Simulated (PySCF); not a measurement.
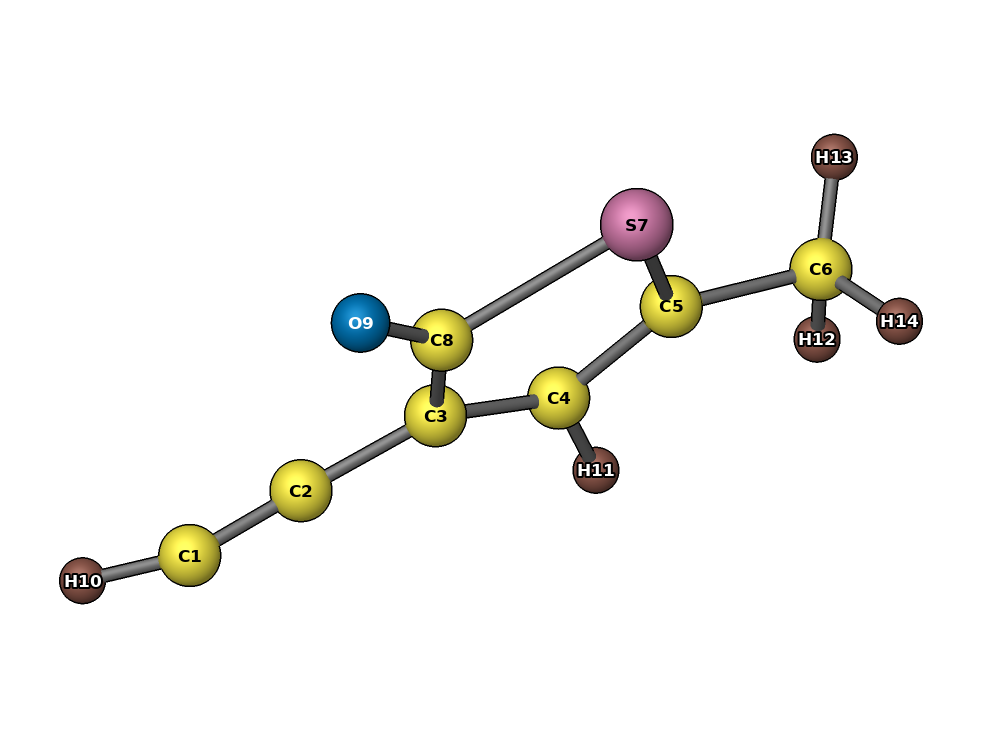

The questions are on isotropic NMR shieldings of the C atoms. The species has charge −1 and is a spin singlet. Geometry: a frame of a GFN2-xTB molecular-dynamics simulation, not a minimum. Properties computed with GIAO PBE0/pcSseg-1 NMR shielding, non-relativistic, gas phase (PySCF 2.14.0).

List the isotropic NMR shieldings of the C atoms.

| atom | σ (ppm) |
| --- | --- |
| C1 | 114.6 |
| C2 | 81.6 |
| C3 | 121.2 |
| C4 | 67.3 |
| C5 | 52.0 |
| C6 | 170.5 |
| C8 | −17.6 |

Time and hardware: the PBE0/pcSseg-1 NMR shielding run behind this (14 atoms in its input) took 56 s of wall time on one thread (processor not recorded).
